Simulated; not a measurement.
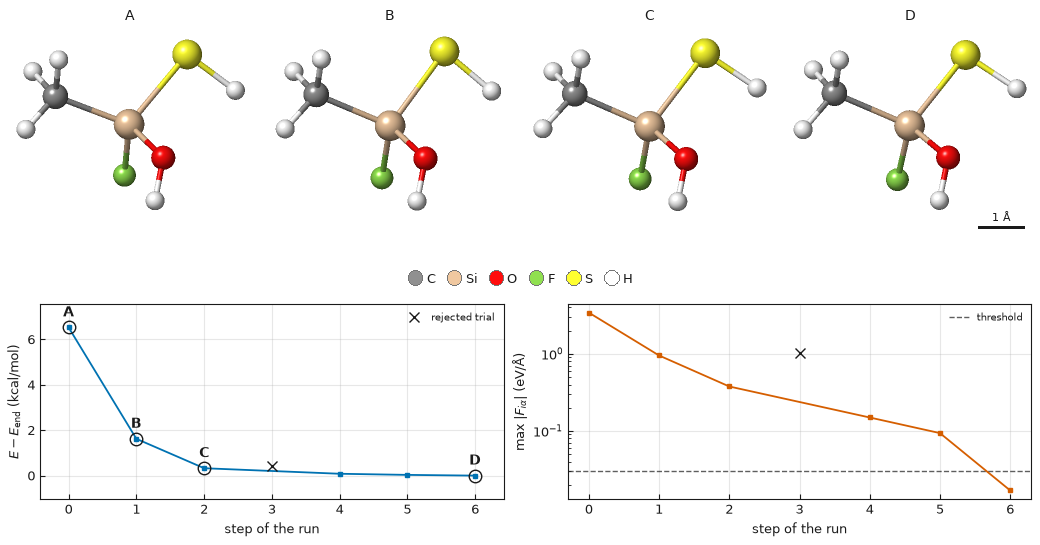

Frames of a relaxation of CH₅FOSSi (coarse preliminary run), marked on the history of the run. A ball-and-stick model, seen at a tilt.

The start comes from a force field.

All numbers below come from RKS PBE-D4/def2-SVP. Set-up: force threshold 0.03 eV/Å; at most 200 steps.

> What happens along the run?

Over 5 accepted moves (6 points after the start) the energy falls by 6.52 kcal/mol. Largest force component: 3.4 eV/Å at the start, 0.017 eV/Å at the end. The line search rejected the trial step at point 3 of the run, counted from 0. An H atom moves most after the best rigid fit: 0.23 Å. By element the largest moves are H 0.23 Å, F 0.19 Å, O 0.11 Å, S 0.11 Å, C 0.07 Å, Si 0.05 Å. Some distances before and after: C–H 1.035 → 1.109 Å, C–Si 1.790 → 1.863 Å, O–Si 1.628 → 1.672 Å, C–H 1.140 → 1.109 Å. Bond angles that change, for instance: H–C–H 102.5° → 108.5°, F–Si–S 107.0° → 111.8°, Si–O–H 118.4° → 114.6°. The run took 9.5 s on 4 threads of Arm Neoverse V1, with other jobs on the host. From step 0 to 1: an H atom moves most (0.15 Å), energy −4.90 kcal/mol. From step 1 to 2: an H atom moves most (0.14 Å), energy −1.29 kcal/mol. From step 2 to 6: an H atom moves most (0.11 Å), energy −0.33 kcal/mol.
